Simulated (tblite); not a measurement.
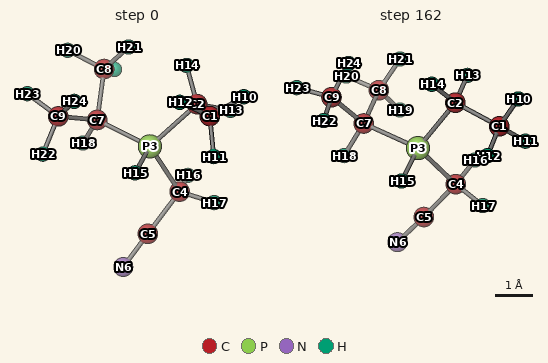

The structure of C7H15NP (charge +1) before (left) and after (right) a relaxation, at one scale.

Style: ball-and-stick. Shown at a tilt.

Computed with GFN2-xTB geometry optimisation, gas phase in tblite 0.8.0. 

> Summarise the run.

The energy falls by 14.4 kcal/mol in 162 geometry steps. The atom that moves furthest after the best rigid fit is H12 (1.73 Å). By element the largest moves are H 1.73 Å, N 1.04 Å, C 0.74 Å, P 0.31 Å. Some distances before and after: P3–C7 1.775 → 1.835 Å, P3–H15 1.420 → 1.383 Å, C1–H11 1.120 → 1.087 Å, C7–C8 1.502 → 1.527 Å. Bond angles that change, for instance: P3–C2–H14 115.4° → 107.3°, P3–C7–H18 111.7° → 105.5°, C8–C7–C9 106.6° → 112.6°. Groups turn about C2–P3 by about 50°, P3–C7 by about 40°, C7–C8 by about 25°. Cost: 1.5 s on 1 thread of Intel(R) Xeon(R) Platinum 8488C (shared host).
